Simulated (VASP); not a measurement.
## NaB3: energy above the fitted minimum against volume, fitted and tested on a withheld row

System: NaB3, 1 Na and 3 B in the cell, space group P-6m2. From the study “NaB3 under several levels and settings”.

Method: Birch-Murnaghan fit, SCAN; plane waves and PAW; invented cell (VASP 6.6.1). Total energies from different functionals or data sets have different zeros and can't be compared. Relaxing cell and atoms (BLYP, atoms displaced, through ASE): The cell grew by 1.0 % in volume. From the first step to the last the energy fell by 0.006 eV, and the largest move was 0.011 Å (B2). The k-sampling is coarse for a metal, so the Fermi level, moments, pressures and the shape of the cell carry errors. All values are for a static lattice at zero temperature.

Computed values, one withheld:

```tsv
volume (Å³/atom)	energy above the fitted minimum (eV/atom)
11.859	0.01060
12.111	?
12.364	0.00045
12.616	0.00030
12.868	0.00342
13.121	0.00882
13.373	0.01693
```

**Question.** What energy above the fitted minimum should the row at volume = 12.111 Å³/atom hold? Fit a suitable law to the other rows.

**Law.** Energy against volume follows the Birch–Murnaghan form, which is a polynomial in the Eulerian strain: third order, a cubic in t = (V/12.616)^(−2/3) − 1. In symbols, E = c0 + c1 t + c2 t² + c3 t³, with energy above the fitted minimum in eV/atom.

**Fit.** Least squares on 6 rows gives c0 = 3.8861e-4, c1 = -0.111411, c2 = 8.43064 and c3 = -0.656565.

```tsv
volume (Å³/atom)	t	computed	fit	computed − fit
11.859	0.042115	0.01060	0.010601	-0.000001
12.364	0.013542	0.00045	0.000424	0.000026
12.616	0	0.00030	0.000389	-0.000089
12.868	-0.013099	0.00342	0.003296	0.000124
13.121	-0.025826	0.00882	0.008900	-0.000080
13.373	-0.038103	0.01693	0.016910	0.000020
```

The slope vanishes at t = 0.006613, so the minimum lies at V = 12.616 × (1 + t)^(−3/2) = 12.49 Å³/atom. There B = V d²E/dV² = (4/9)(1 + t)² (d²E/dt²) / V = 97.2 GPa.

**Prediction.** At volume = 12.111 Å³/atom, t = 0.027609, so the law predicts 0.003725 eV/atom. The computed value is 0.00365 eV/atom, 0.000075 below the prediction. The row lies between fitted rows, so this is an interpolation. The miss is about equal to the rms residual of the fit, 0.000072.

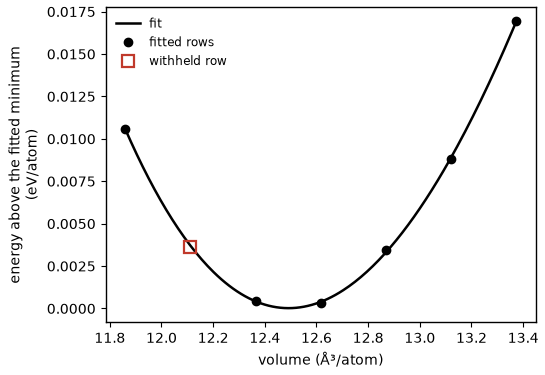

The rows, the fitted law and the withheld row.

Wall times in the study that this comes from, which may hold more runs than are used here (VASP, SCF, SCAN, spin-polarised, NaB3, 4 atoms, k-mesh 7×7×4, cutoff 420 eV): 7 runs, 66 s to 1.9 min each, on 2 MPI ranks of AMD EPYC 7R43 (Zen 3), shared host.

[Lines on the potential files, build, host, timing and source positions are cut from VASP's logs without a mark.]

[Logs are printed without paths, hosts, clocks, repeated set-up lines and the standing remarks that a program may print on its own settings, such as how far it seeks lower states.]

[Hosts, paths, dates, database ids (printed as entryN), source tags and the programs' standing remarks are cut or masked in the printed files.]

[A measured line is paired with the nearest computed mode of its activity, which favours agreement.]

[In band tables of VASP the shares of atoms and orbitals are scaled to a sum of 1 inside the atoms' spheres.]
